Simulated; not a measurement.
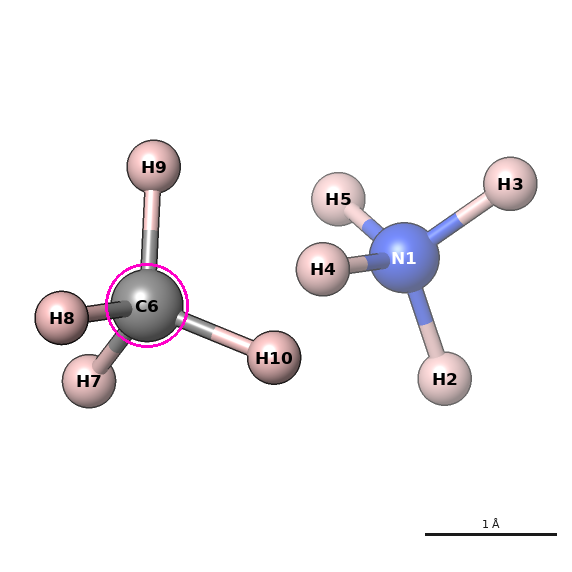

Orthographic view. Atoms fade into the background with distance from the viewer. The species has charge +1 and is a spin singlet. Computed geometry: PBE0-D4/def2-TZVP optimisation.

Question: Which atoms are bonded to the circled atom?

Answer: The circled atom is C6; it is bonded to H7, H8, H9, H10.

Question: Which atom is farthest from the viewer?

Answer: H5, 2.0 Å behind the mean position.

Question: Which atom is nearest the viewer?

Answer: H8, 2.1 Å in front of the mean position.

Question: Of N1 and H4, which is nearer the viewer?

Answer: H4; the bond to N1 points away from the viewer, so it looks shorter than its 1.03 Å.

Run time: the PBE0-D4/def2-TZVP relaxation behind this (10 atoms in its input) needed 29 s (wall time) on 2 threads (processor not recorded). The program was a development build.
